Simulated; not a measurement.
AlN (slab)

The calculation's input:

```
crystal:
  lattice:
    - [3.21, 0.0, 0.0]
    - [-1.605, 2.7799415461, 0.0]
    - [0.0, 0.0, 28.0]
  atoms:
    - { symbol: Al, position: [0.3333333333, 0.6666666667, 0.5051071429] }
    - { symbol: "N", position: [0.6666666667, 0.3333333333, 0.4948928571] }
  periodic: [true, true, false]
basis:
  ecutwfc: 500
kpoints:
  mp_grid: { grid: [9, 9, 1] }
hamiltonian:
  xc: r2scan
scf:
  occupations: { method: gaussian, width: 0.02 }
output:
  forces: true
  stress: true
  eigenvalues: true
  write_density: true
  write_potential: true
  elf: true
  volumetric_format: npy
```

Launched as:

```sh
dft run input.yaml --threads 1 --pin off --max-ram 3072MiB --backend cpu --events-out ev --progress --plain --runs-dir out
```

Not relaxed (largest force 2.0 eV/Å).

All numbers below come from DFT r2SCAN, scalar-relativistic, plane waves, PAW.

In a PAW calculation such maps are meaningful between the atoms, not at the nuclei.

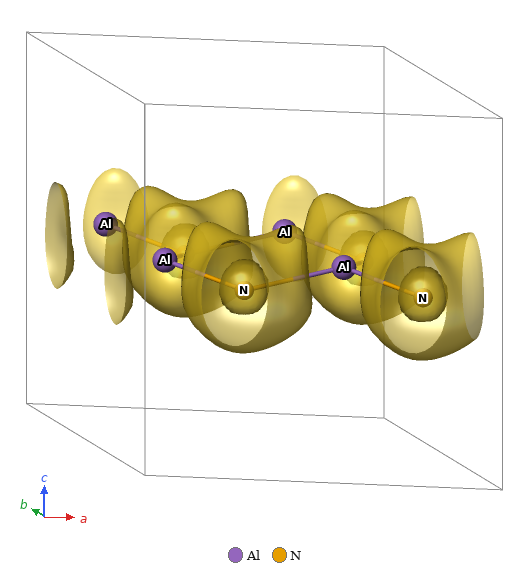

Figure 1. Isosurface of the electron localisation function at 0.7 (yellow), seen slightly off an axis. Only the valence region is drawn (cores and ρ < 0.01 e/Å³ removed). Sticks mark near contacts.

Describe the localisation domains.

Answer. The ELF exceeds this value in one region on N in which the atom's valence shell and bonds are merged, counted in one cell of 2 atoms. Counts are for one cell; the picture repeats the cell along the surface. Along the contacts the grid gives the following. Al–N (1.88 Å): the ELF peaks at about 0.90 in the valence shell of N, 0.8 Å from its nucleus, and is about 0.85 at the midpoint.

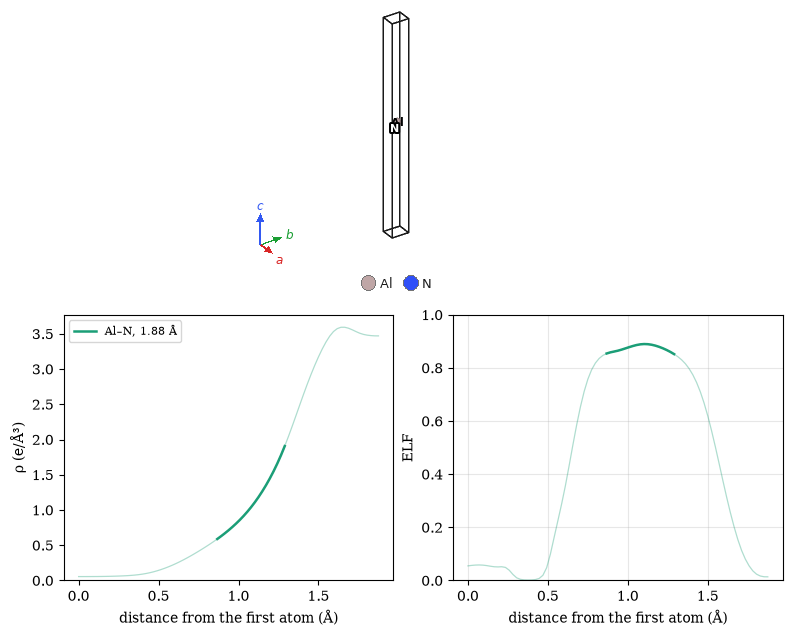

Figure 2. Valence electron density and ELF along straight lines between neighbouring atoms. Thin, pale parts lie inside the atomic spheres. The structure is drawn too.

What can be read from the curves?

Answer. Al–N (1.88 Å): the density is about 0.71 e/Å³ at the midpoint; the ELF peaks at about 0.90 in the valence shell of N, 0.8 Å from its nucleus, and is about 0.85 at the midpoint.

Metal or insulator at this level of theory?

Answer. It is gapped, with a Kohn–Sham gap of 2.6 eV on the k-point mesh (the band edges may lie off the mesh, which would make the gap smaller).
